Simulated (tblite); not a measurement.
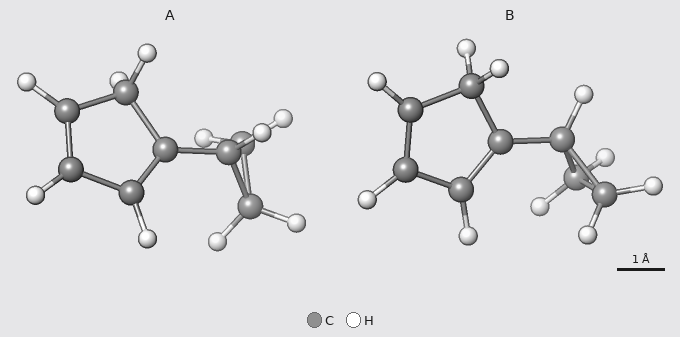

Two geometries of C8H10, drawn at one scale. One is the start of a relaxation, the other its converged end. The picture is a ball-and-stick view, seen from a free direction.

Method: tblite, GFN2-xTB geometry optimisation, gas phase. 

Question: Which geometry has the lower energy?

Answer: Structure B is the relaxed one. Over 118 geometry steps the energy falls by 0.128 eV. The largest moves after the best rigid fit, 1.49 Å, are those of H atoms. Largest moves by element: H 1.49 Å, C 0.83 Å. Near-neighbour distances that change, for instance: C–H 1.098 → 1.079 Å, C–C 1.514 → 1.501 Å, C–C 1.454 → 1.467 Å, C–C 1.497 → 1.509 Å. Bond angles that change, for instance: H–C–H 109.7° → 107.1°, C–C–H 125.1° → 127.6°, C–C–H 119.6° → 117.4°. Groups turn about C–C by about 85°. Cost: 0.63 s on 1 thread of Intel(R) Xeon(R) Platinum 8488C, on a shared host.
